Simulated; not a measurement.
# CHN (singlet): inputs that go wrong at distance N1–H3 = 3.374 Å

2 inputs are run for CHN (singlet) as typed; the log has to tell whether the result can be used and what must change.

The runs use an electronic-structure code, Gaussian basis; the settings change from run to run.

22 further runs of the same task are left out: 1 for a mislabelled method, 12 that didn't finish, 9 set aside as unsound or not needed.

## 1. The system

The geometry derives from a PBE0/def2-TZVP stationary point (not a proven minimum). One bond is set to the value named and the two fragments are kept rigid.

3 atoms, charge 0, spin multiplicity 1.

Atoms are counted from 1 here; the program's logs count them from 0.

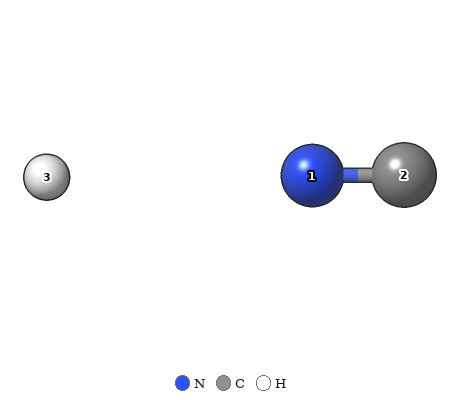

The geometry (nitrogen blue, carbon grey, hydrogen white); atoms are numbered from 1 in the order of the file.

## 2. Input 1

The input, in.yaml:

```yaml
crystal:
  periodic: [false, false, false]
  atoms:
    - {symbol: N, position_ang: [0.000000, 0.000000, -0.736844]}
    - {symbol: C, position_ang: [0.000000, 0.000000, -1.900312]}
    - {symbol: H, position_ang: [0.000000, 0.000000, 2.637156]}
basis:
  gaussian: {orbitals: STO-3G}
correlation: {method: sc_nevpt2, electrons: all, active_space: {window: {electrons: 2, orbitals: 2}, states: [{multiplicity: 1, weights: []}]}}
```

The run is started by

```console
$ dft run in.yaml --threads 1 --pin off --events-out ev --progress --plain --max-ram 2393MiB
```

Standard output:

```text
Error: set 0 has no weights, but each of its states needs one positive weight
```

Wall time 0.03 s (1 thread of Arm Neoverse V1, shared host).

Diagnosis: The run was refused. The list of states asked for (weights, spin or count) can't be met. Cure: mend what the message names.

## 3. Input 2

The input, in.yaml:

```yaml
crystal:
  periodic: [false, false, false]
  atoms:
    - {symbol: N, position_ang: [0.000000, 0.000000, -0.736844]}
    - {symbol: C, position_ang: [0.000000, 0.000000, -1.900312]}
    - {symbol: H, position_ang: [0.000000, 0.000000, 2.637156]}
basis:
  gaussian: {orbitals: STO-3G}
magnetization: {spin_polarized: false}
correlation: {method: caspt2, electrons: outside_noble_gas}
accuracy: high
output: {forces: true}
```

The command is unchanged.

Standard output:

```text
Error: YAML parse error: error: line 10 column 23: unknown variant `caspt2`, expected one of mp2, rpa, ccsd, ccsd_t, bccd, bccd_t, ccsdt, ccsdt_q, ccsdt_q_b, ccsdtq, fci, sc_nevpt2, fic_nevpt4_sd, fic_mrcisd_q, fic_mrcisd_q_relaxed
  --> <input>:10:23
   |
 8 |   gaussian: {orbitals: STO-3G}
 9 | magnetization: {spin_polarized: false}
10 | correlation: {method: caspt2, electrons: outside_noble_gas}
   |                       ^ unknown variant `caspt2`, expected one of mp2, rpa, ccsd, ccsd_t, bccd, bccd_t, ccsdt, ccsdt_q, ccsdt_q_b, ccsdtq, fci, sc_nevpt2, fic_nevpt4_sd, fic_mrcisd_q, fic_mrcisd_q_relaxed
11 | accuracy: high
12 | output: {forces: true}
   |
```

Wall time 0.03 s (1 thread of Arm Neoverse V1, shared host).

**Diagnosis.** The run was refused. The method's name isn't one that the program knows. To mend it, name one from the list in the message.

## 4. Summary

```csv
input,level,ended,cause,time
1,"NEVPT2(2,2)/STO-3G",refused,"the list of states asked for (weights, spin or count) can't be met",0.03 s
2,'caspt2'/STO-3G,refused,the method's name isn't one that the program knows,0.03 s
```

2 refused.
